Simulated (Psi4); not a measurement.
**Run report: C$_{6}$H$_{12}$O (charge +1), energy and gradient calculation (part 1 of 3)**

System: C$_{6}$H$_{12}$O (n-butyl vinyl ether), charge +1, multiplicity 2.
Method: PBE0/def2-SVP, UKS (Psi4 1.11).

The geometry is that of the parent species in another charge or spin state. The geometry comes from this level: PBE0-D4/def2-TZVP.

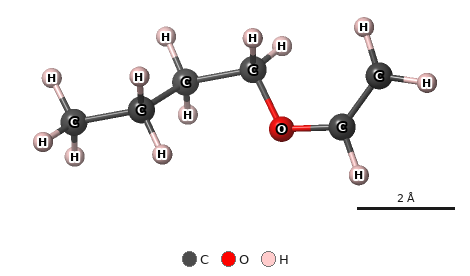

The structure as given in the input (ball-and-stick view, seen at a tilt). Bond lengths as drawn: C–C 1.33 to 1.52 Å, C–H 1.08 to 1.10 Å and C–O 1.34 to 1.42 Å.

Key numbers:

| quantity | value |
| --- | --- |
| outcome | converged |
| total energy | −310.138260 hartree |
| basis functions | 158 |
| largest force | 5.362 eV/Å |
| ⟨S²⟩ | 0.764 |
| hardware | 1 thread of Intel Xeon @ 2.50GHz (Skylake/Cascade Lake), 160 GiB of memory available, shared host |
| wall time | 3.4 min |
| peak memory | 1.5 GiB |

Input file (run.py):
```python
import psi4

psi4.set_memory('2200 MB')
psi4.set_num_threads(1)
psi4.set_output_file('c6h12o.out', False)

with open('c6h12o.xyz') as f:
    atoms = ''.join(f.readlines()[2:])
m = psi4.geometry('1 2\n' + atoms + 'symmetry c1\nno_reorient\nno_com')

psi4.set_options({
    'basis': 'def2-SVP',
    'reference': 'uks',
    'puream': True,
    'e_convergence': 1e-09,
    'd_convergence': 1e-08,
    'scf_type': 'df',
    'dft_radial_points': 99,
    'dft_spherical_points': 590,
    'maxiter': 100,
})

result, w = psi4.gradient("pbe0", return_wfn=True)
psi4.oeprop(w, "WIBERG_LOWDIN_INDICES", "LOWDIN_CHARGES", "MULLIKEN_CHARGES", title="PBE0")
print('gradient / Eh bohr^-1')
print(result.np.round(6))
print(f'energy = {w.energy():.10f} Eh')
```

File c6h12o.xyz:
```
19
C6H12O
C      3.414240    -0.324870    -0.079960
C      2.455610    -0.400600    -0.999210
O      1.163470    -0.055510    -0.881370
C      0.749550     0.455090     0.372190
C     -0.726340     0.761020     0.303330
C     -1.596260    -0.467940     0.094160
C     -3.074990    -0.130800     0.022050
H      4.411270    -0.647920    -0.344440
H      3.253820     0.044160     0.923460
H      2.654060    -0.775970    -1.997840
H      0.958980    -0.288550     1.153290
H      1.329180     1.357460     0.604070
H     -0.900220     1.483200    -0.502040
H     -1.008790     1.261320     1.236710
H     -1.417060    -1.176540     0.911390
H     -1.284250    -0.974230    -0.823550
H     -3.282730     0.550220    -0.808090
H     -3.683220    -1.026090    -0.124170
H     -3.416330     0.356520     0.940020
```

Run as:
```bash
python run.py
```

Log:
```
Psi4 1.11 release

gradient() will perform analytic gradient computation.

   => Loading Basis Set <=

    Name: DEF2-SVP
    Role: ORBITAL
    Keyword: BASIS

         ---------------------------------------------------------
                                   SCF
                              UKS Reference
                        1 Threads,   2098 MiB Core
         ---------------------------------------------------------

  ==> Geometry <==

    Molecular point group: c1
    Full point group: C1

    Geometry (in Angstrom), charge = 1, multiplicity = 2:

       Center              X                  Y                   Z               Mass
    ------------   -----------------  -----------------  -----------------  -----------------
         C            3.414240000000    -0.324870000000    -0.079960000000    12.000000000000
         C            2.455610000000    -0.400600000000    -0.999210000000    12.000000000000
         O            1.163470000000    -0.055510000000    -0.881370000000    15.994914619570
         C            0.749550000000     0.455090000000     0.372190000000    12.000000000000
         C           -0.726340000000     0.761020000000     0.303330000000    12.000000000000
         C           -1.596260000000    -0.467940000000     0.094160000000    12.000000000000
         C           -3.074990000000    -0.130800000000     0.022050000000    12.000000000000
         H            4.411270000000    -0.647920000000    -0.344440000000     1.007825032230
         H            3.253820000000     0.044160000000     0.923460000000     1.007825032230
         H            2.654060000000    -0.775970000000    -1.997840000000     1.007825032230
         H            0.958980000000    -0.288550000000     1.153290000000     1.007825032230
         H            1.329180000000     1.357460000000     0.604070000000     1.007825032230
         H           -0.900220000000     1.483200000000    -0.502040000000     1.007825032230
         H           -1.008790000000     1.261320000000     1.236710000000     1.007825032230
         H           -1.417060000000    -1.176540000000     0.911390000000     1.007825032230
         H           -1.284250000000    -0.974230000000    -0.823550000000     1.007825032230
         H           -3.282730000000     0.550220000000    -0.808090000000     1.007825032230
         H           -3.683220000000    -1.026090000000    -0.124170000000     1.007825032230
         H           -3.416330000000     0.356520000000     0.940020000000     1.007825032230

  Running in c1 symmetry.

  Rotational constants: A =      0.29216  B =      0.03386  C =      0.03238 [cm^-1]
  Rotational constants: A =   8758.74290  B =   1015.22146  C =    970.85843 [MHz]
  Nuclear repulsion =  305.591327957412545

  Charge       = 1
  Multiplicity = 2
  Electrons    = 55
  Nalpha       = 28
  Nbeta        = 27

  ==> Algorithm <==

  SCF Algorithm Type is DF.
  DIIS enabled.
  MOM disabled.
  Fractional occupation disabled.
  Guess Type is SAD.
  Energy threshold   = 1.00e-09
  Density threshold  = 1.00e-08
  Integral threshold = 1.00e-12

  ==> Primary Basis <==

  Basis Set: DEF2-SVP
    Blend: DEF2-SVP
    Number of shells: 78
    Number of basis functions: 158
    Number of Cartesian functions: 165
    Spherical Harmonics?: true
    Max angular momentum: 2

  ==> DFT Potential <==

   => LibXC <=

    Version 7.1.2

   => Composite Functional: PBE0 <=

    PBE0 Hyb-GGA Exchange-Correlation Functional

    Deriv               =              1
    GGA                 =           TRUE
    Meta                =          FALSE

    Exchange Hybrid     =           TRUE
    MP2 Hybrid          =          FALSE

   => Exchange Functionals <=

    0.7500   Perdew, Burke & Ernzerhof

   => Exact (HF) Exchange <=

    0.2500               HF

   => Correlation Functionals <=

    1.0000   Perdew, Burke & Ernzerhof

   => LibXC Density Thresholds  <==

    XC_HYB_GGA_XC_PBEH:  1.00E-15

   => Molecular Quadrature <=

    Radial Scheme          =       TREUTLER
    Pruning Scheme         =           NONE
    Nuclear Scheme         =       TREUTLER

    Blocking Scheme        =         OCTREE
    BS radius alpha        =              1
    Pruning alpha          =              1
    Radial Points          =             99
    Spherical Points       =            590
    Total Points           =        1028835
    Total Blocks           =           6910
    Max Points             =            256
    Max Functions          =            142
    Weights Tolerance      =       1.00E-15

   => Loading Basis Set <=

    Name: (DEF2-SVP AUX)
    Role: JKFIT
    Keyword: DF_BASIS_SCF

  ==> Integral Setup <==

  DFHelper Memory: AOs need 0.133 GiB; user supplied 0.133 GiB.
  SCF_SUBTYPE=INCORE selected. In-core MEM_DF algorithm will be used.
  Using in-core AOs.

  ==> MemDFJK: Density-Fitted J/K Matrices <==

    J tasked:                   Yes
    K tasked:                   Yes
    wK tasked:                   No
    Memory [MiB]:               136
    Algorithm:                 Core
    Schwarz Cutoff:           1E-12
    Mask sparsity (%):      10.5272
    Fitting Condition:        1E-10

   => Auxiliary Basis Set <=

  Basis Set: (DEF2-SVP AUX)
    Blend: DEF2-UNIVERSAL-JKFIT
    Number of shells: 247
    Number of basis functions: 743
    Number of Cartesian functions: 867
    Spherical Harmonics?: true
    Max angular momentum: 4

  Cached 33.3% of DFT collocation blocks in 1.051 [GiB].

  Minimum eigenvalue in the overlap matrix is 1.5703224271E-03.
  Reciprocal condition number of the overlap matrix is 2.3587877431E-04.
    Using symmetric orthogonalization.

  ==> Pre-Iterations <==

  SCF Guess: Superposition of Atomic Densities via on-the-fly atomic UHF (no occupation information).

   -------------------------
    Irrep   Nso     Nmo
   -------------------------
     A        158     158
   -------------------------
    Total     158     158
   -------------------------

  ==> Iterations <==

                           Total Energy        Delta E     RMS |[F,P]|

   @DF-UKS iter SAD:  -309.80657453882566   -3.09807e+02   0.00000e+00
   @DF-UKS iter   1:  -309.76396707939813    4.26075e-02   5.21452e-03 DIIS/ADIIS
   @DF-UKS iter   2:  -309.21761964599636    5.46347e-01   7.55483e-03 DIIS/ADIIS
   @DF-UKS iter   3:  -310.07735168192926   -8.59732e-01   2.11336e-03 DIIS/ADIIS
   @DF-UKS iter   4:  -310.13368627803470   -5.63346e-02   5.00266e-04 DIIS/ADIIS
   @DF-UKS iter   5:  -310.13724931163739   -3.56303e-03   2.99435e-04 DIIS/ADIIS
   @DF-UKS iter   6:  -310.13801824137209   -7.68930e-04   1.21661e-04 DIIS/ADIIS
   @DF-UKS iter   7:  -310.13823994812481   -2.21707e-04   2.72469e-05 DIIS
   @DF-UKS iter   8:  -310.13825478802920   -1.48399e-05   1.31135e-05 DIIS
   @DF-UKS iter   9:  -310.13825941344231   -4.62541e-06   4.53042e-06 DIIS
   @DF-UKS iter  10:  -310.13826015121680   -7.37774e-07   2.25677e-06 DIIS
   @DF-UKS iter  11:  -310.13826025375693   -1.02540e-07   9.78014e-07 DIIS
   @DF-UKS iter  12:  -310.13826027270159   -1.89447e-08   3.33950e-07 DIIS
   @DF-UKS iter  13:  -310.13826027619359   -3.49200e-09   1.33176e-07 DIIS
   @DF-UKS iter  14:  -310.13826027680193   -6.08338e-10   4.95974e-08 DIIS
   @DF-UKS iter  15:  -310.13826027688106   -7.91260e-11   1.96070e-08 DIIS
   @DF-UKS iter  16:  -310.13826027689294   -1.18803e-11   8.38575e-09 DIIS
  Energy and wave function converged.

  ==> Post-Iterations <==

   Electrons on quadrature grid:
      Nalpha   =   28.0000026987 ; deviation = 2.699e-06
      Nbeta    =   27.0000027482 ; deviation = 2.748e-06
      Ntotal   =   55.0000054469 ; deviation = 5.447e-06

   @Spin Contamination Metric:   1.405688997E-02
   @S^2 Expected:                7.500000000E-01
   @S^2 Observed:                7.640568900E-01
   @S   Expected:                5.000000000E-01
   @S   Observed:                5.000000000E-01

    Orbital Energies [Eh]
    ---------------------

    Alpha Occupied:

       1A    -19.543428     2A    -10.560247     3A    -10.513599
       4A    -10.485029     5A    -10.385990     6A    -10.362232
       7A    -10.333136     8A     -1.369839     9A     -1.061448
      10A     -0.995374    11A     -0.922098    12A     -0.847382
      13A     -0.803198    14A     -0.779410    15A     -0.755300
      16A     -0.742446    17A     -0.718081    18A     -0.660178
      19A     -0.630994    20A     -0.619956    21A     -0.599686
      22A     -0.582649    23A     -0.547846    24A     -0.535646
      25A     -0.522657    26A     -0.494165    27A     -0.474643
      28A     -0.467034

    Alpha Virtual:

      29A     -0.233656    30A     -0.105644    31A     -0.097661
      32A     -0.078520    33A     -0.054360    34A     -0.047792
      35A     -0.030039    36A     -0.016947    37A     -0.008724
      38A      0.006570    39A      0.032529    40A      0.034697
      41A      0.050401    42A      0.055892    43A      0.067221
      44A      0.080969    45A      0.105160    46A      0.122098
      47A      0.142361    48A      0.173352    49A      0.232646
      50A      0.252790    51A      0.277419    52A      0.286716
      53A      0.294191    54A      0.312828    55A      0.322945
      56A      0.332866    57A      0.352096    58A      0.364564
      59A      0.407870    60A      0.440381    61A      0.452268
      62A      0.470086    63A      0.478834    64A      0.491663
      65A      0.492305    66A      0.512328    67A      0.528739
      68A      0.535887    69A      0.547632    70A      0.566842
      71A      0.576545    72A      0.591232    73A      0.597112
      74A      0.609655    75A      0.611015    76A      0.620783
      77A      0.641693    78A      0.650242    79A      0.753713
      80A      0.776394    81A      0.822779    82A      0.896692
      83A      0.898332    84A      0.930250    85A      0.959599
      86A      0.975176    87A      1.005237    88A      1.006798
      89A      1.068669    90A      1.090947    91A      1.171969
      92A      1.216973    93A      1.252674    94A      1.273356
      95A      1.330562    96A      1.336780    97A      1.368522
      98A      1.436421    99A      1.447333   100A      1.470470
     101A      1.492711   102A      1.505670   103A      1.532269
     104A      1.554383   105A      1.575761   106A      1.618435
     107A      1.638541   108A      1.647886   109A      1.658008
     110A      1.661526   111A      1.686687   112A      1.701889
     113A      1.707798   114A      1.724667   115A      1.727469
     116A      1.741702   117A      1.743041   118A      1.759346
     119A      1.780406   120A      1.817275   121A      1.826985
     122A      1.860289   123A      1.892451   124A      1.953507
     125A      2.008120   126A      2.012076   127A      2.027877
     128A      2.043177   129A      2.115214   130A      2.139361
     131A      2.165017   132A      2.213437   133A      2.241735
     134A      2.296414   135A      2.324105   136A      2.352047
     137A      2.375801   138A      2.441039   139A      2.463018
     140A      2.492842   141A      2.503968   142A      2.552445
     143A      2.567524   144A      2.609957   145A      2.661188
     146A      2.697242   147A      2.729372   148A      2.770314
     149A      2.788762   150A      2.803713   151A      2.861785
     152A      2.885121   153A      2.919849   154A      2.940396
     155A      2.969358   156A      2.985028   157A      3.251560
     158A      3.366940

    Beta Occupied:

       1A    -19.532405     2A    -10.560347     3A    -10.503699
       4A    -10.485383     5A    -10.385976     6A    -10.362087
       7A    -10.333109     8A     -1.349691     9A     -1.041243
      10A     -0.986012    11A     -0.919612    12A     -0.843653
      13A     -0.795980    14A     -0.772769    15A     -0.746102
      16A     -0.728983    17A     -0.695532    18A     -0.653618
      19A     -0.624630    20A     -0.609950    21A     -0.586651
      22A     -0.578833    23A     -0.537231    24A     -0.521856
      25A     -0.493830    26A     -0.474154    27A     -0.466189

    Beta Virtual:

      28A     -0.403226    29A     -0.187573    30A     -0.102294
      31A     -0.093577    32A     -0.075442    33A     -0.051571
      34A     -0.044742    35A     -0.027810    36A     -0.014516
      37A     -0.007652    38A      0.008219    39A      0.033443
      40A      0.036351    41A      0.051000    42A      0.058180
      43A      0.067647    44A      0.082066    45A      0.106009
      46A      0.123270    47A      0.145853    48A      0.185226
      49A      0.236950    50A      0.271816    51A      0.281012
      52A      0.292888    53A      0.298956    54A      0.315514
      55A      0.330939    56A      0.340132    57A      0.364698
      58A      0.373953    59A      0.410781    60A      0.443824
      61A      0.459201    62A      0.474782    63A      0.483605
      64A      0.494181    65A      0.495474    66A      0.514123
      67A      0.529713    68A      0.537416    69A      0.549530
      70A      0.569420    71A      0.576918    72A      0.592697
      73A      0.599167    74A      0.610282    75A      0.611306
      76A      0.621609    77A      0.643321    78A      0.653317
      79A      0.757305    80A      0.782941    81A      0.830270
      82A      0.898838    83A      0.915779    84A      0.933421
      85A      0.976128    86A      0.981743    87A      1.010976
      88A      1.015887    89A      1.070913    90A      1.093081
      91A      1.174740    92A      1.220056    93A      1.253204
      94A      1.282753    95A      1.331958    96A      1.338081
      97A      1.375303    98A      1.444879    99A      1.448340
     100A      1.472400   101A      1.502749   102A      1.512309
     103A      1.535963   104A      1.557828   105A      1.581347
     106A      1.619794   107A      1.642413   108A      1.649852
     109A      1.661091   110A      1.666275   111A      1.689509
     112A      1.703020   113A      1.709879   114A      1.727551
     115A      1.729112   116A      1.745379   117A      1.750876
     118A      1.762239   119A      1.781744   120A      1.823414
     121A      1.835633   122A      1.866526   123A      1.894576
     124A      1.954833   125A      2.011879   126A      2.029467
     127A      2.042054   128A      2.045917   129A      2.119593
     130A      2.142046   131A      2.185605   132A      2.215424
     133A      2.243179   134A      2.297043   135A      2.324633
     136A      2.353451   137A      2.378175   138A      2.442495
     139A      2.468511   140A      2.495650   141A      2.506881
     142A      2.557242   143A      2.571145   144A      2.628319
     145A      2.668922   146A      2.707243   147A      2.732073
     148A      2.776522   149A      2.793481   150A      2.810195
     151A      2.867321   152A      2.889695   153A      2.927261
     154A      2.944885   155A      2.974358   156A      2.987124
     157A      3.257511   158A      3.371672

    Final Occupation by Irrep:
              A
    DOCC [    27 ]
    SOCC [     1 ]
    NA   [    28 ]
    NB   [    27 ]

  @DF-UKS Final Energy:  -310.13826027689294

   => Energetics <=

    Nuclear Repulsion Energy =            305.5913279574125454
    One-Electron Energy =               -1013.2040967011947714
    Two-Electron Energy =                 431.5715629325934515
    DFT Exchange-Correlation Energy =     -34.0970544657041756
    Empirical Dispersion Energy =           0.0000000000000000
    VV10 Nonlocal Energy =                  0.0000000000000000
    Total Energy =                       -310.1382602768929360

  UHF NO Occupations:
  HONO-2 :   26  A 1.9994861
  HONO-1 :   27  A 1.9939629
  HONO-0 :   28  A 1.0000000
  LUNO+0 :   29  A 0.0060371
  LUNO+1 :   30  A 0.0005139
  LUNO+2 :   31  A 0.0001342
  LUNO+3 :   32  A 0.0001153

Computation Completed

Properties will be evaluated at   0.000000,   0.000000,   0.000000 [a0]

Properties computed using the SCF density matrix

 Multipole Moments:
```
